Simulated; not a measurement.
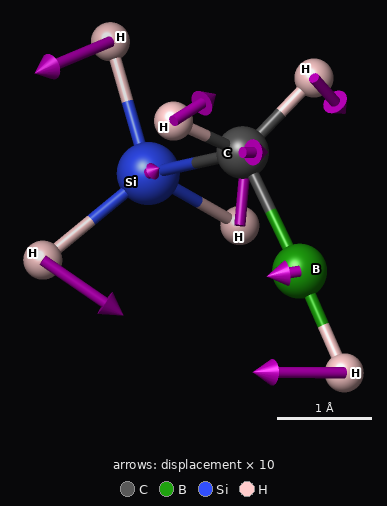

This is a relaxation of CH₆BSi (charge +1). The starting structure is drawn; purple arrows show the displacements, 10 times their true length. The two geometries are superimposed by the best rigid fit.

A ball-and-stick model, seen from a free direction.

Level of theory: RKS PBE0-D4/def2-TZVP. Settings: force threshold 0.005 eV/Å; at most 200 steps.

Which element moves most?

Answer. Hydrogen: up to 0.11 Å, against 0.04 Å for carbon.

What did the optimiser do to the structure, and how much energy did it gain?

Answer. After 11 geometry steps the energy has fallen by 3.21 kJ/mol. The largest force component goes from 0.5 to 0.0026 eV/Å. The forces were under the threshold at step 4 (counted from 0), but the run went on from there. The largest moves after the best rigid fit, 0.11 Å, are those of H atoms. By element the largest moves are H 0.11 Å, C 0.04 Å, B 0.04 Å, Si 0.02 Å. Near-neighbour distances that change, for instance: C–Si 2.029 → 2.002 Å, B–H 1.198 → 1.176 Å, H–Si 1.494 → 1.475 Å, C–H 1.118 → 1.099 Å. The run took 25 s on 2 threads of Arm Neoverse V2 (shared host).
